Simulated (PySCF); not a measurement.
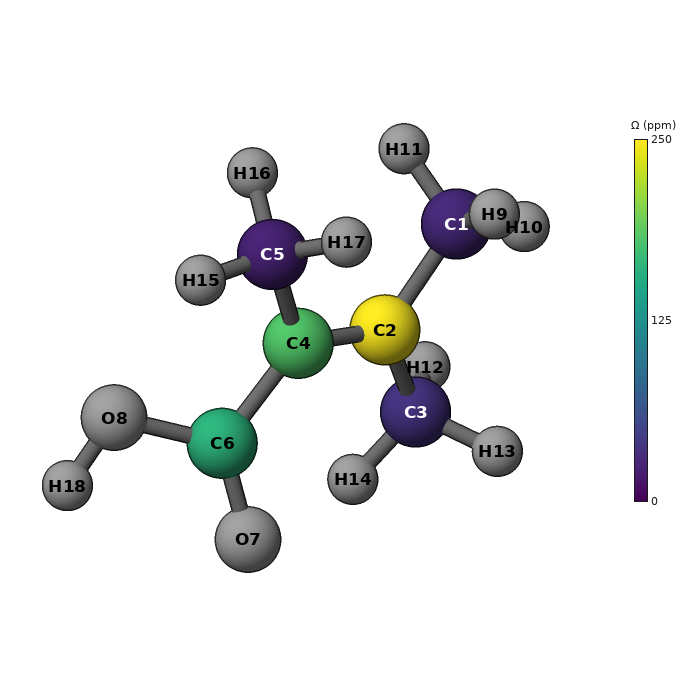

The C atoms are coloured by the span of their shielding tensor. Geometry: an image of a reaction path computed with GFN2-xTB, not a minimum. Properties computed with GIAO PBE0/pcSseg-1 NMR shielding, non-relativistic, gas phase (PySCF 2.14.0). Principal shieldings σ11 ≤ σ22 ≤ σ33, span Ω = σ33 − σ11, skew κ = 3(σiso − σ22)/Ω.

Which C atom has the most anisotropic shielding?

Answer. C2, with a span of 247 ppm.

Give the shielding tensors of the C atoms.

| atom | σ11 | σ22 | σ33 | σiso | Ω | κ |
| --- | --- | --- | --- | --- | --- | --- |
| C1 | 151.3 | 153.9 | 180.9 | 162.0 | 29.6 | 0.83 |
| C2 | −87.0 | 6.1 | 160.3 | 26.5 | 247.3 | 0.25 |
| C3 | 145.2 | 154.9 | 183.2 | 161.1 | 38.0 | 0.49 |
| C4 | −40.9 | 76.8 | 141.4 | 59.1 | 182.3 | −0.29 |
| C5 | 157.7 | 165.9 | 182.6 | 168.7 | 24.9 | 0.34 |
| C6 | −85.8 | 47.8 | 76.0 | 12.7 | 161.7 | −0.65 |

Shieldings and span in ppm.

Time and hardware: the PBE0/pcSseg-1 NMR shielding run behind this (18 atoms in its input) took 22 s of wall time on one thread of Arm Neoverse V2, with a peak memory of 0.85 GiB. The host was shared with other jobs, which can slow a run.
